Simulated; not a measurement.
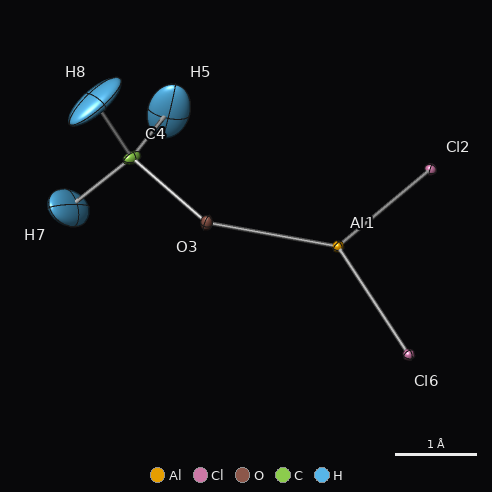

Displacement ellipsoids at the 50 % level, from the internal vibrations of the free molecule (harmonic, no overall translation or rotation; no half-axis is drawn under 0.075 Å). Vibrations computed with RKS PBE0-D4/def2-TZVP. Temperature: 0 K (zero-point motion alone).

List U_eq and the three principal root-mean-square amplitudes for each kind of atom.

```tsv
atom	U_eq (Å²)	rms amplitudes (Å)
Al1	0.0016	0.033, 0.037, 0.050
Cl2	0.0011	0.013, 0.035, 0.044
O3	0.0032	0.039, 0.053, 0.072
C4	0.0041	0.046, 0.057, 0.084
H5	0.0393	0.091, 0.169, 0.284
Cl6	0.00097	0.022, 0.034, 0.036
H7, H8	0.0374	0.087, 0.159, 0.282
```

Cost: the PBE0-D4/def2-TZVP vibrational analysis behind this (8 atoms in its input) took 2 min of wall time on 4 threads of Arm Neoverse V1. The host was shared, and the program was a development build.
